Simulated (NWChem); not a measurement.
# BP86/aug-cc-pVDZ (density fitting) run of BrCl (bromine chloride)

Aim: the electronic atomisation energy of BrCl (bromine chloride) at BP86/aug-cc-pVDZ (density fitting), from 3 runs. 

The calculation is run with NWChem 7.3.0.

### Step 1. The molecule

BrCl: 2 atoms, total charge 0, spin state singlet. SMILES: `ClBr`. The bond length is the measured one.

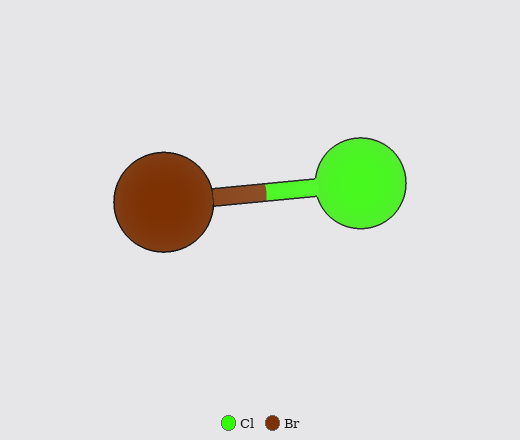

Viewed from a chosen angle; chlorine green, bromine brown.

### Step 2. The energy at BP86/aug-cc-pVDZ (density fitting)

The input, test.nw:

```
START test
memory total 2200 mb
GEOMETRY noautosym nocenter noautoz
   Cl       0.000000       0.000000       0.000000
   Br       0.000000       0.000000       2.136065
END
BASIS "ao basis" spherical bse
   * library aug-cc-pVDZ
END
BASIS "cd basis" spherical
   * library "dgauss a1 dft coulomb fitting"
END
DFT
   xc becke88 perdew86
   grid fine
   convergence energy 1e-08
   iterations 100
   mulliken
   print low
END
TASK dft
```

Started as:

```bash
$ nwchem test.nw > test.out
```

Output:

```text
Northwest Computational Chemistry Package (NWChem) 7.3.0
             --------------------------------------------------------

           Job information
           ---------------

    nwchem branch   = 7.3.0
    use scalapack   = T
    input           = test.nw
    prefix          = test.
    data base       = ./test.db
    status          = startup
    nproc           =        1

           Memory information
           ------------------

    heap     =     72089596 doubles =      550.0 Mbytes
    stack    =     72089601 doubles =      550.0 Mbytes
    global   =    144179200 doubles =     1100.0 Mbytes (distinct from heap & stack)
    total    =    288358397 doubles =     2200.0 Mbytes
    verify   = yes
    hardfail = no

[... 30 lines left out ...]
            Nuclear Dipole moment (a.u.)
[... 78 lines left out ...]
   convergence    iter        energy       DeltaE   RMS-Dens  Diis-err    time
[... 13 lines left out ...]
         Total DFT energy =    -3035.118935030410
      One electron energy =    -4511.475077401787
           Coulomb energy =     1448.889881441991
    Exchange-Corr. energy =     -119.935837393849
 Nuclear repulsion energy =      147.402098323235
[... 3 lines left out ...]
     Total iterative time =      2.6s

     ---------------------------------------------
      Total Density - Mulliken Population Analysis
     ---------------------------------------------

    Atom       Charge   Shell Charges
 -----------   ------   -------------------------------------------------------
    1 Cl  17    17.19   2.00  2.04  0.96  1.03 -0.01  6.00  3.06  2.02  0.02  0.04  0.04
    2 Br  35    34.81   2.00  2.00  2.02  1.08  0.91 -0.07  6.00  6.00  2.76  2.07 -0.01  9.95  0.12 -0.02

     -------------------------------------------
      Total Density - Lowdin Population Analysis
     -------------------------------------------

    Atom       Charge   Shell Charges
 -----------   ------   -------------------------------------------------------
    1 Cl  17    17.10   2.00  1.78  1.04  0.81  0.17  5.97  2.91  1.96  0.22  0.03  0.22
    2 Br  35    34.90   2.00  1.98  1.76  1.10  0.77  0.18  6.00  5.91  2.68  2.07  0.20  9.79  0.25  0.21

 Task  times  cpu:        5.2s     wall:        5.2s
 Total times  cpu:        5.2s     wall:        5.2s
```

Wall time 5.7 s (1 thread of AMD EPYC 9R45 (Zen 5), shared host); peak memory 0.11 GiB.

### Step 3. The Br atom

The input, m1.nw:

```
start m1
title "Br BP86"
memory total 2200 mb
geometry units angstroms noautosym nocenter noautoz
Br    0.000000    0.000000    0.000000
end
basis "ao basis" spherical bse
Br library aug-cc-pVDZ
end
basis "cd basis" spherical
Br library "dgauss a1 dft coulomb fitting"
end
dft
xc becke88 perdew86
mult 2
grid fine
convergence energy 1e-08
maxiter 100
mulliken
print low
end
task dft energy
```

Run the same way, it converges to -2574.71111 Eh (log not shown).

### Step 4. The Cl atom, same level

The input, work.nw:

```
start work
title "Cl"
memory 2200 mb
charge 0
geometry noautosym nocenter noautoz
  Cl    0.000000    0.000000    0.000000
end
basis "ao basis" spherical bse
  * library aug-cc-pVDZ
end
basis "cd basis" spherical
  * library "dgauss a1 dft coulomb fitting"
end
dft
  xc becke88 perdew86
  mult 2
  grid fine
  convergence energy 1e-08
  iterations 100
  mulliken
  print low
end
task dft energy
```

Run the same way, it converges to -460.33385 Eh (log not shown).

### Step 5. Results

At BP86/aug-cc-pVDZ (density fitting):

| quantity | value |
| --- | --- |
| molecule: total energy | -3035.11894 Eh |
| Br atom: total energy | -2574.71111 Eh |
| Br atom: ⟨S²⟩ | 0.751 |
| Cl atom: total energy | -460.33385 Eh |
| Cl atom: ⟨S²⟩ | 0.752 |
| electronic atomisation energy | 2.013 eV |

What this shows: Taking the molecule apart into free atoms costs 2.01 eV (46 kcal/mol), before zero-point energy and without spin-orbit coupling.
